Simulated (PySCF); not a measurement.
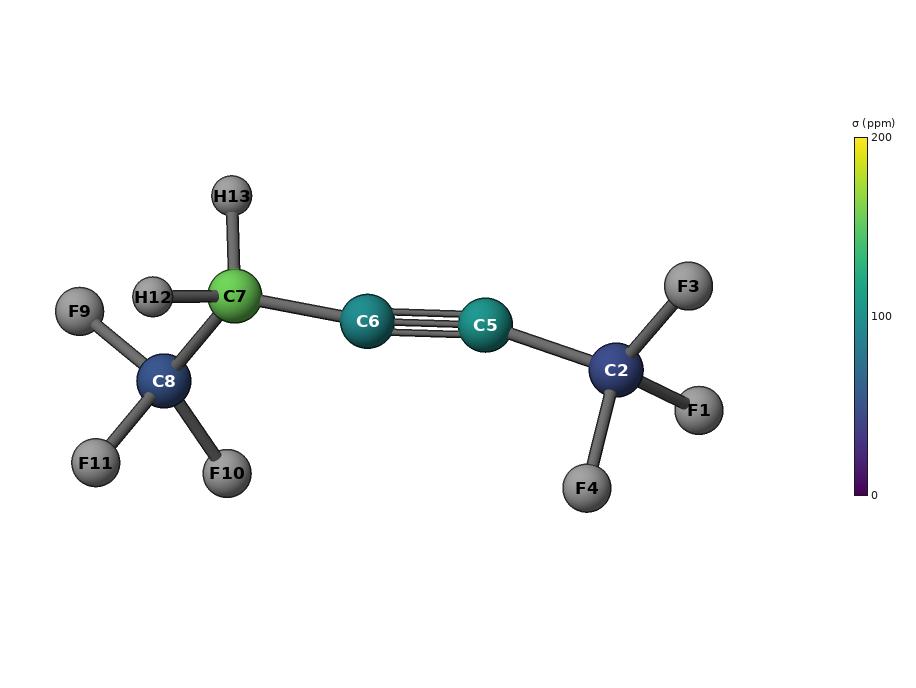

Atoms are coloured by their isotropic NMR shieldings (C only, the others grey). Geometry: a frame of a GFN2-xTB molecular-dynamics simulation, not a minimum. Method: GIAO PBE0/pcSseg-1 NMR shielding, non-relativistic, gas phase (PySCF 2.14.0).

Give the isotropic NMR shieldings of the C atoms atom by atom.

```
atom  σ (ppm)
  C2     46.8
  C5    103.9
  C6     95.7
  C7    156.1
  C8     52.7
```

Run time: the PBE0/pcSseg-1 NMR shielding run behind this (13 atoms in its input) needed 88 s on one thread (processor not recorded).
